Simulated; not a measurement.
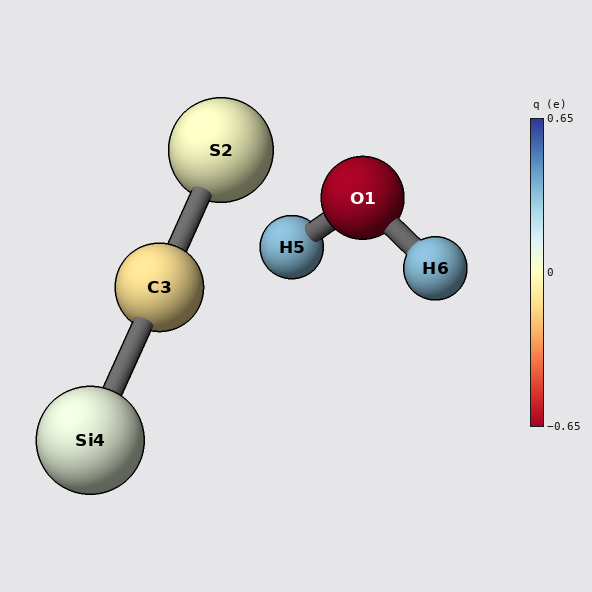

Atoms are coloured by their Mulliken charges. The computed structure is the end point of a PBE0-D4/def2-TZVP optimisation. No frequency run is at hand to confirm it as a minimum. Method: RKS PBE0-D4/def2-TZVP.

### Which atom carries the highest charge (most positive or least negative)?

H5, H6 (0.33 e).

### And the lowest?

O1 (−0.64 e).

Give the Mulliken charges atom by atom.

```json
{"atom": "O1", "value (e)": "−0.64"}
{"atom": "S2", "value (e)": "0.01"}
{"atom": "C3", "value (e)": "−0.12"}
{"atom": "Si4", "value (e)": "0.07"}
{"atom": "H5", "value (e)": "0.33"}
{"atom": "H6", "value (e)": "0.33"}
```

Mulliken values depend strongly on the basis set and can even reverse the polarity of a bond.

Run time: the PBE0-D4/def2-TZVP run behind this (6 atoms in its input) took 52 s of wall time on 2 threads of Arm Neoverse V2. The host was shared with other jobs. The program was a development build.
